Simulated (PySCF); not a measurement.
**C2H4 (SMILES [CH2][CH2]) at ROCCSD(T)/STO-3G**

Aim: the vertical ionisation energy of C2H4 at ROCCSD(T)/STO-3G, from 2 runs. Input form: a Python script.

The calculation is run with PySCF 2.14.0.

7 further runs of the same task are left out: 7 set aside as unsound or not needed.

### Step 1. The molecule

The species is C2H4 (6 atoms), meant as a triplet with charge 0. As SMILES, `[CH2][CH2]`. The coordinates come from a GFN2-xTB relaxation. This is one conformer, not always the lowest.

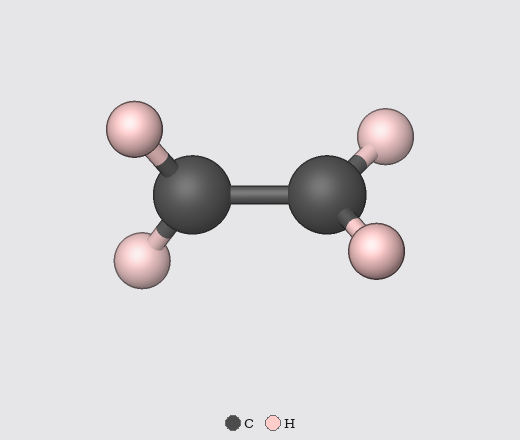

The structure, seen from a chosen angle (carbon dark grey, hydrogen pink).

### Step 2. The energy at ROCCSD(T)/STO-3G

geometry.xyz reads:

```xyz
6
C2H4
C     -0.163600    -0.682450    -0.099890
C      0.165950     0.682780     0.091800
H     -1.183560    -1.010810    -0.236620
H      0.588590    -1.457930    -0.094630
H      0.393070     1.338980    -0.735770
H      0.199560     1.129430     1.075110
```

calc.py reads:

```python
from pyscf import gto, scf, cc

mol = gto.M(
    atom='geometry.xyz',
    basis='sto-3g',
    max_memory=1860,
    charge=0,
    spin=2,
    verbose=3,
)

calc0 = scf.ROHF(mol)
calc0.conv_tol = 1e-10
calc0.kernel()
if not calc0.converged:
    calc0 = calc0.newton().run(calc0.mo_coeff, calc0.mo_occ)

mycc = cc.CCSD(calc0, frozen=2)
mycc.kernel()
e_t = mycc.ccsd_t()
etot = mycc.e_tot + e_t
print('E(%s) = %.9f' % ('CCSD(T)', etot))
```

The run is started by

```bash
OMP_NUM_THREADS=1 python calc.py
```

Log:

```text
converged SCF energy = -77.0081148695203

WARN: RCCSD method does not support ROHF method. ROHF object is converted to UHF object and UCCSD method is called.

E(UCCSD) = -77.11535396914378  E_corr = -0.1072390996234446
UCCSD(T) correction = -0.000551495231189982
E(CCSD(T)) = -77.115905464
```

It took 1.1 s on 1 thread of Arm Neoverse V1, shared host; peak memory 0.11 GiB.

### Step 3. The doublet cation at the same level

job.py reads:

```python
from pyscf import gto, cc

molecule = gto.M(
    atom='''
C     -0.163600    -0.682450    -0.099890
C      0.165950     0.682780     0.091800
H     -1.183560    -1.010810    -0.236620
H      0.588590    -1.457930    -0.094630
H      0.393070     1.338980    -0.735770
H      0.199560     1.129430     1.075110
''',
    max_memory=1860,
    charge=1,
    spin=1,
    verbose=3,
    basis='sto-3g',
)

mf = molecule.ROHF()
mf.conv_tol = 1e-10
mf.kernel()
if not mf.converged:
    mf = mf.newton().run(mf.mo_coeff, mf.mo_occ)

mycc = cc.CCSD(mf, frozen=2)
mycc.kernel()
e_t = mycc.ccsd_t()
e_tot = mycc.e_tot + e_t
print('E(%s) = %.9f' % ('CCSD(T)', e_tot))
```

The run is started by

```bash
OMP_NUM_THREADS=1 python job.py
```

Log:

```text
converged SCF energy = -76.7201203917952

WARN: RCCSD method does not support ROHF method. ROHF object is converted to UHF object and UCCSD method is called.

E(UCCSD) = -76.85347172323348  E_corr = -0.133351331438323
UCCSD(T) correction = -0.00191049665271711
E(CCSD(T)) = -76.855382220
```

Run time: 1 s. Hardware: 1 thread of Arm Neoverse V1, shared host; peak memory 0.11 GiB.

### Step 4. Summary of results

At ROCCSD(T)/STO-3G, 2 core orbitals frozen:

| quantity | value |
| --- | --- |
| triplet C2H4: total energy | -77.11591 Eh |
| triplet C2H4: dipole moment (Hartree–Fock density) | 0.01 D |
| triplet C2H4: correlation energy (2 core orbitals frozen) | -107.8 mEh |
| triplet C2H4: (T) correction | -0.55 mEh |
| triplet C2H4: ⟨S²⟩ of the reference determinant | 2.000 |
| triplet C2H4: T1 diagnostic | 0.012 |
| doublet cation: total energy | -76.85538 Eh |
| doublet cation: correlation energy (2 core orbitals frozen) | -135.3 mEh |
| doublet cation: (T) correction | -1.91 mEh |
| doublet cation: ⟨S²⟩ of the reference determinant | 0.750 |
| doublet cation: T1 diagnostic | 0.022 |
| vertical ionisation energy (to the doublet cation) | 7.089 eV |

What this shows: The vertical ionisation energy comes to 7.09 eV (684 kJ/mol). In a minimal basis such a difference can be off by several eV, whatever the method. The triples (triplet C2H4) make up 0.5 % of the correlation energy. The triples (doublet cation) make up 1.4 % of the correlation energy.
